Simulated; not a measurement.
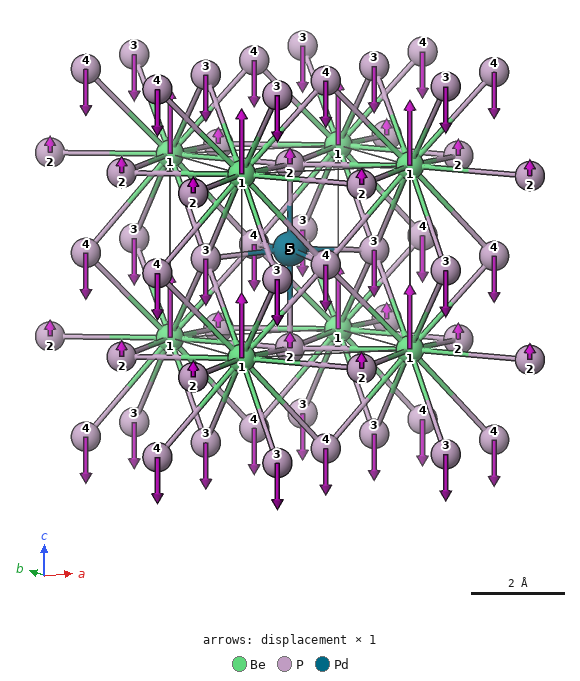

This is a relaxation of crystalline BeP₃Pd (built on the tetragonal perovskite type) (coarse preliminary run). The starting structure is drawn; purple arrows show the displacements (the part carried along by the change of the cell is left out), at their true length.

Style: ball-and-stick. Shown: the cell of the calculation, slightly off an axis.

Case: tetragonal perovskite type (P4mm, No. 99).

Computed with DFT PBE, scalar-relativistic, plane waves, PAW. Settings: plane-wave cutoff 420 eV; k-point mesh 4 × 4 × 4; occupations gaussian; smearing width 0.1 eV; no spin polarisation; cell and atoms relaxed; force threshold 0.04 eV/Å; at most 70 steps.

**Which element moves most?**

Beryllium: up to 1.45 Å, against 1.04 Å for phosphorus.

**What did the optimiser do to the structure, and how much energy did it gain?**

The largest move relative to the cell is that of Be1, 1.45 Å along +c. By element the largest moves are Be 1.45 Å, P 1.04 Å, Pd 0.25 Å. The drawn cell changes as follows: a = b 3.967 → 4.420 Å (+11.4 %), c 4.016 → 4.725 Å (+17.6 %); the volume changes by +46.1 %. Some distances before and after: Be1–P3 2.866 → 5.405 Å, P2–P3 2.794 → 4.348 Å, P3–Pd5 1.987 → 2.636 Å, Be1–P3 (another image) 2.780 → 2.220 Å. Among the angles between lasting bonds that change: Pd5–P3–Pd5 173.0° → 113.9°, P3–Pd5–P3 173.0° → 113.9°, P2–Pd5–P3 86.5° → 57.0°. The space group stays P4mm (No. 99). The energy falls by 2725 meV per atom in 13 accepted moves (15 points after the start). Largest force component: 9.6 eV/Å at the start, 0.0018 eV/Å at the end. Pressure: 101.87 GPa at the start and −0.01 GPa at the end. The SCF was repeated twice at an unchanged geometry on a basis and grid sized afresh for the cell, which shifted the energy by 18.0 meV per atom at most.

Limits of the set-up: the k-point mesh may be coarse for a cell with partly filled bands.

Run time: the PBE cell relaxation behind this (5 atoms in its input) took 62 s (wall time) on one thread of Arm Neoverse V2, with a peak memory of 0.34 GiB. The command was `dft run input.yaml --threads 1 --pin off --max-ram 2560MiB --backend cpu --events-out ev --progress --plain --runs-dir out`. The host was shared, and the program was a development build.
